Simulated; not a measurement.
LiPb2N3

The calculation's input:

```
crystal:
  lattice:
    - [3.1125562218, -4.5060733342, 0.0]
    - [3.1125562218, 4.5060733342, 0.0]
    - [0.0, 0.0, 3.3380343501]
  atoms:
    - { symbol: Li, position: [0.0, 0.0, 0.0] }
    - { symbol: Pb, position: [0.5, 0.0, 0.5] }
    - { symbol: Pb, position: [0.0, 0.5, 0.5] }
    - { symbol: "N", position: [0.800328769, 0.199671231, 0.0] }
    - { symbol: "N", position: [0.199671231, 0.800328769, 0.0] }
    - { symbol: "N", position: [0.5, 0.5, 0.5] }
kpoints:
  mp_grid: { grid: [6, 6, 8] }
  band_path:
    path:
      - [0.0, 0.0, 0.0]
      - [-0.5, 0.5, 0.0]
      - [-0.3692828227, 0.6307171773, 0.0]
      - [0.3692828227, 0.3692828227, 0.0]
      - [0.0, 0.0, 0.5]
      - [0.3692828227, 0.3692828227, 0.5]
      - [-0.3692828227, 0.6307171773, 0.5]
      - [-0.5, 0.5, 0.5]
      - [0.0, 0.5, 0.0]
    npoints: 1
hamiltonian:
  xc: r2scan
  dispersion: rvv10
scf:
  occupations: { method: fermi_dirac, width: 0.03 }
  n_extra_bands: 5
output:
  forces: true
  stress: true
  eigenvalues: true
  write_density: true
  write_potential: true
  elf: true
  volumetric_format: npy
```

Run with:

```sh
dft run input.yaml --threads 2 --pin off --max-ram 2211MiB --backend cpu --events-out ev --progress --plain --runs-dir out
```

Below, planes, directions and counts refer to the conventional cell (a = 6.23 Å, b = 9.01 Å, c = 3.34 Å, α = 90.00°, β = 90.00°, γ = 90.00°).

Space group Cmmm; a cell that goes back to a database of computed crystals (as listed there, or changed since), not necessarily the ambient phase; started from the LaAl2Cu3-65 prototype, which need not be the ambient phase.

Level of theory: DFT, r2SCAN+rVV10, plane waves, PAW.

Question: What will maps of the valence pseudo-density and electron localisation function show?

Answer: Li–N (1.80 Å): ρ at the midpoint is about 0.62 e/Å³; the ELF peaks at about 0.90 in the valence shell of N, 0.7 Å from its nucleus, and falls to about 0.10 next to Li; an ionic contact with no shared pair.
Pb–N (2.33 Å): ρ at the midpoint is about 0.5 e/Å³; the ELF peaks at about 0.80 in the valence shell of N, 0.6 Å from its nucleus, and drops to about 0.25 between the two atoms.

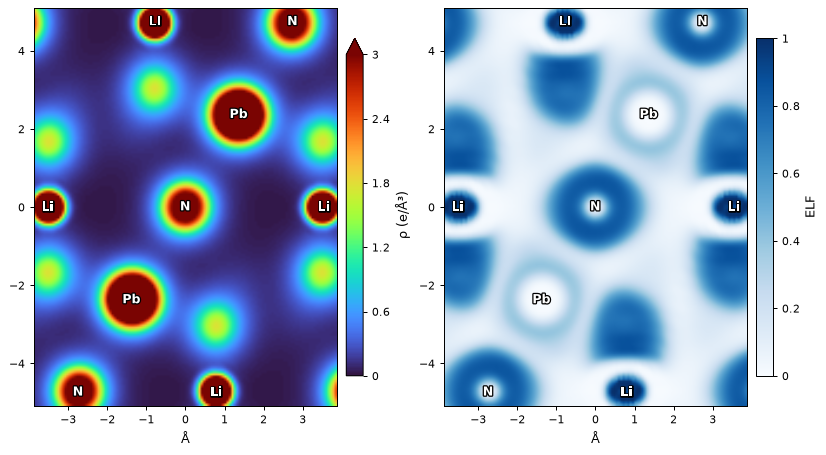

Computed valence pseudo-density and electron localisation function on the (111) plane of the conventional cell, in this order. Atoms just off the plane (N, 0.6 Å away) can leave unmarked features too.

In a PAW calculation such maps are meaningful between the atoms, not at the nuclei.

Timing: the r2SCAN+rVV10 single point behind this (6 atoms in its input) needed 18 s of wall time on 2 threads of Arm Neoverse V2, with a peak memory of 0.77 GiB. The host was shared with other jobs. The program was a development build.
